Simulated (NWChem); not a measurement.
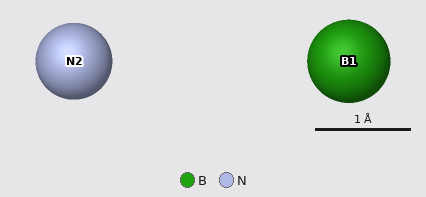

Fig. 1: The input geometry (ball-and-stick view, seen on its broad side; atoms are numbered from 1 in the order of the input). Sticks are drawn by distance; a stretched bond gets none, so the picture shows separate pieces.

Run report: BN, single-point calculation

The run: single-point calculation of BN (boron nitride), multiplicity 3. Method and program: PBE0/cc-pVTZ, UKS (NWChem 7.3.0).

A bond length was changed on purpose from its optimised value.

### The input
```python
from ase import Atoms
from ase.calculators.nwchem import NWChem

molecule = Atoms(['B', 'N'], positions=[
    [-0.000000, -0.000000, -1.602050],
    [0.000000, 0.000000, 1.291950],
])

calc = NWChem(
    label='mymol',
    theory='dft',
    memory='2200 mb',
    basis='cc-pVTZ',
    basispar='spherical bse',
    dft={'xc': 'pbe0', 'mult': '3', 'grid': 'xfine', 'convergence': 'energy 1e-08', 'iterations': '100', 'mulliken': None},
    task='energy',
)
molecule.calc = calc

e = molecule.get_potential_energy()
print(f"E = {e:.6f} eV")
```

### File mymol.nwi
```
title "mymol"

permanent_dir mymol

scratch_dir mymol

start mymol

geometry units angstrom nocenter noautosym noautoz
  B  -0.0000000000000000e+00 -0.0000000000000000e+00 -1.6020500000000000e+00
  N  0.0000000000000000e+00 0.0000000000000000e+00 1.2919499999999999e+00
end

memory 2200 mb

basis spherical bse noprint
   * library cc-pVTZ
end

dft
  xc pbe0
  mult 3
  grid xfine
  convergence energy 1e-08
  iterations 100
  mulliken
end

task dft energy
```

Run as:
```bash
export ASE_NWCHEM_COMMAND="nwchem PREFIX.nwi > PREFIX.nwo"
python run.py
```

### The program's output
```
E = -2154.119003 eV
```

### Results in brief

| quantity | value |
| --- | --- |
| outcome | converged |
| total energy | −79.162414 hartree |
| basis functions | 60 |
| ⟨S²⟩ | 2.973 |
| dipole moment | 0.04 D |
| hardware | 1 thread of AMD EPYC (Zen 3), 24 GiB of memory available, shared host |
| wall time | 28 s |
| peak memory | 0.11 GiB |

⟨S²⟩ is 2.97 against 2.00 for a pure state: the solution is spin-contaminated.
